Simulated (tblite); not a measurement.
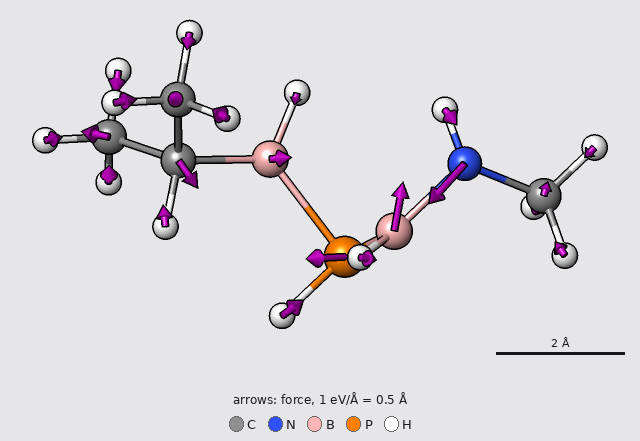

Starting geometry of C4H14B2NP with the computed forces as purple arrows. Style: ball-and-stick. Shown from a free direction.

Method: tblite, GFN2-xTB geometry optimisation, gas phase. 

Q: What follows when this structure is relaxed?

A: It isn't relaxed: the largest force vector, on the N atom, is 1.84 eV/Å. The final displacements have little in common with the starting forces (cosine between the two patterns 0.19). The energy falls by 1.588 eV in 119 geometry steps. The atom that moves furthest after the best rigid fit is an H atom (1.59 Å). Largest moves by element: H 1.59 Å, N 1.12 Å, B 0.74 Å, P 0.71 Å, C 0.39 Å. Some distances before and after: B–N 1.536 → 1.380 Å, B–P 1.924 → 1.824 Å, H–P 1.457 → 1.379 Å, B–P 1.933 → 1.878 Å. Bond angles that change, for instance: C–N–B 109.5° → 127.8°, B–P–B 94.4° → 110.1°, B–N–H 107.8° → 120.1°.

The GFN2-xTB geometry optimisation behind this (22 atoms in its input) took 1.6 s of wall time on one thread of Arm Neoverse N1, with a peak memory of 0.18 GiB. The host was shared with other jobs, which can slow a run.
